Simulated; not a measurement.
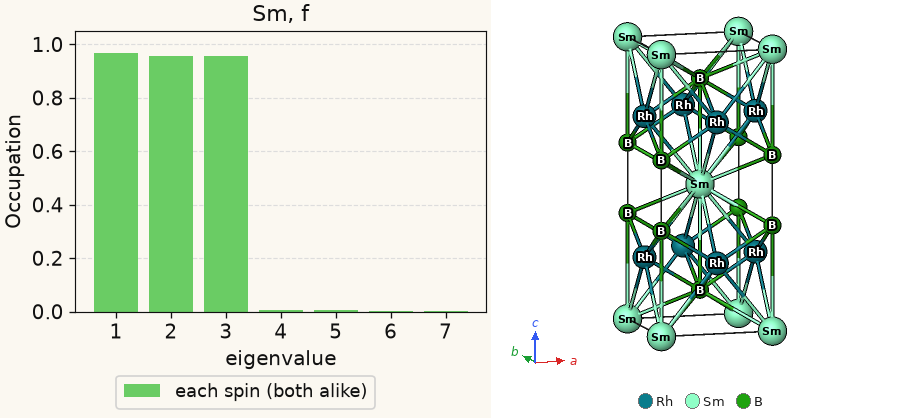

Eigenvalues of the local occupation matrix of the f shell (Löwdin-orthogonalised atomic projectors). The structure is drawn too.

System: SmB2Rh2, space group I4/mmm (No. 139), 5 atoms in the cell, a structure borrowed from another compound.

Computed with an electronic-structure code: DFT with r2SCAN, PAW plane waves, Ueff = 6.83 eV on Sm f, no spin polarisation, 6×6×6 k mesh, 500 eV cutoff, Fermi-Dirac smearing of 0.1 eV.

How many states of the shell are filled, counting eigenvalues over 0.6?

Answer. Counting eigenvalues over 0.6 as filled, Sm has 6 filled f states (f⁶); the eigenvalues sum to 5.8.

The open f shell carries no moment in this run, so this isn't likely the ground state. This magnetic state lies 1147 meV an atom above the lowest one found. The structure was built from a prototype or by substitution, so it need not be a known phase. The atoms aren't at rest in this cell (largest force 1.1 eV/Å), so the relaxed material can differ. The cell is at 8 GPa in this functional. Spin-orbit coupling is left out, which matters for Sm.

Run time: the run behind this (5 atoms in its input) took 4.4 min of wall time on one thread (processor not recorded). The program was a development build.
